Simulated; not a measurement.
FGa$_{2}$H$_{3}$O

The calculation's input:

```
crystal:
  periodic: [false, false, false]
  atoms:
    - {symbol: F, position_ang: [-2.119169, 0.950246, -1.089052]}
    - {symbol: Ga, position_ang: [-1.223162, 1.143384, 0.411708]}
    - {symbol: Ga, position_ang: [0.601875, -1.469493, -0.317035]}
    - {symbol: O, position_ang: [0.163276, 0.061537, 0.505141]}
    - {symbol: H, position_ang: [-1.649910, 2.201307, 1.442224]}
    - {symbol: H, position_ang: [-0.562176, -2.457466, -0.631884]}
    - {symbol: H, position_ang: [2.130103, -1.643345, -0.549641]}
basis:
  gaussian: {orbitals: def2-TZVPD}
hamiltonian: {xc: pbe0}
output: {forces: true, orbitals: {seedname: orbitals}}
magnetization: {spin_polarized: false}
total_charge: 0
```

Run with:

```sh
dft run input.yaml --threads 2 --pin off --max-ram 4350MiB --events-out events.jsonl --progress --plain --runs-dir runs
```

Geometry: r2SCAN-D4/def2-SVP.

Method: isolated molecule in a Gaussian basis; Kohn-Sham density functional theory, functional PBE0.

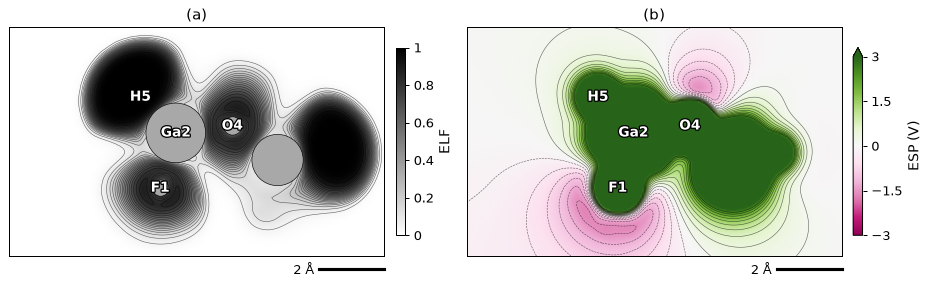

Figure 1. (a) electron localisation function; (b) molecular electrostatic potential on the plane of atoms F1, Ga2 and O4. Grey discs cover the atomic cores in the ELF map.

### Interpret the plot.

The plane passes through F, Ga, O and H nuclei.
Ga–F (1.76 Å): the ELF peaks at about 0.80 in the valence shell of F, 0.5 Å from its nucleus, and is about 0.20 at the midpoint.
Ga–O (1.76 Å): the ELF peaks at about 0.85 in the valence shell of O, 0.6 Å from its nucleus, and is about 0.25 at the midpoint.
Ga–H (1.54 Å): the ELF climbs to about 1 towards the hydrogen.
The ELF also peaks beside F1 and O4, away from the bonds: lone-pair regions.
In this plane, outside the dense part of the molecule, the potential is most negative (−1.7 V) near F1.

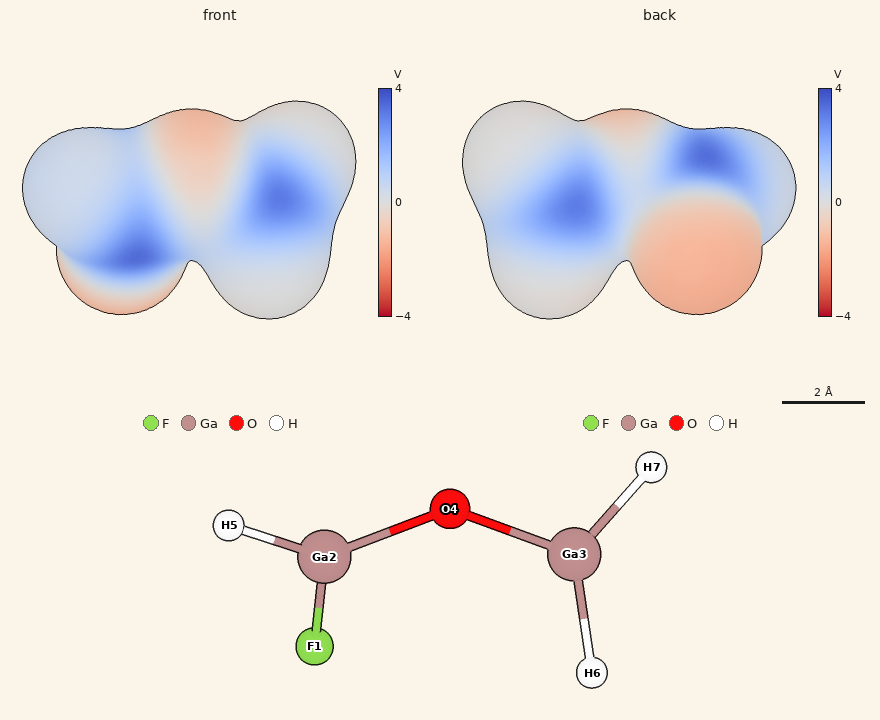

Figure 2. The electrostatic potential painted on the density surface at 0.002 e/bohr³, seen from the front and from behind; the colour scale runs from red (negative) to blue (positive). The bare structure is drawn below in the same view.

### Describe the electrostatic potential map.

The most negative region (about −1.5 V) lies over F1, the most positive (about +3.2 V) over Ga2.

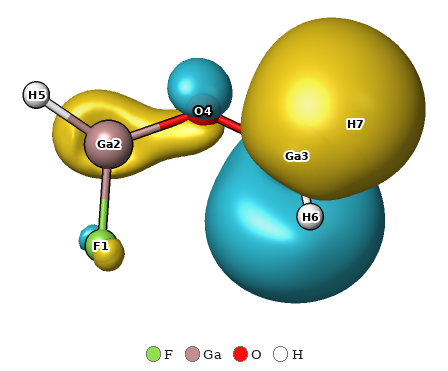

Figure 3. The LUMO at ±0.08 Å⁻³ᐟ² (yellow and cyan are the two phases), seen at a tilt.

### Where does this orbital lie, and at what energy?

Its weight (Hirshfeld) is mainly on Ga3 (about 75 %) and Ga2 (about 10 %). Its energy is −1.34 eV.

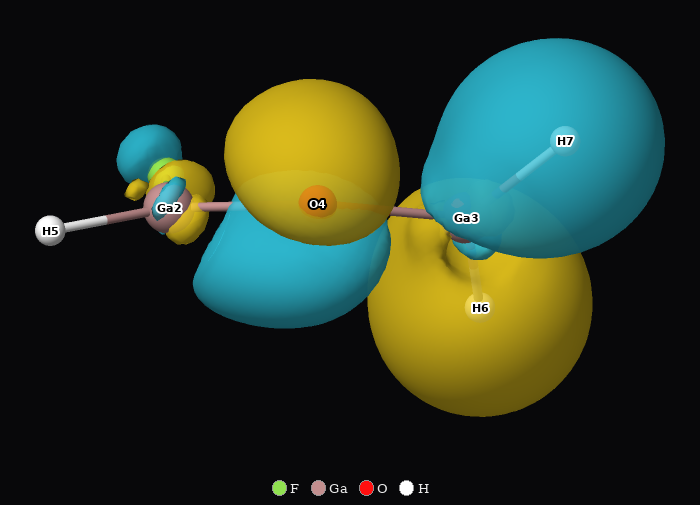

Figure 4. One frontier orbital at ±0.08 Å⁻³ᐟ² (yellow and cyan are the two phases), seen from one side.

### Which orbital is it: HOMO or LUMO?

The HOMO, at −8.29 eV. By Hirshfeld shares it lies mainly on O4 (about 35 %), Ga3 (about 25 %), H6 (about 20 %) and H7 (about 15 %).

Timing: the run behind this (7 atoms in its input) took 4.8 s of wall time on 2 threads of Intel Xeon 6975P-C (Granite Rapids). The host was shared, and the program was a development build.
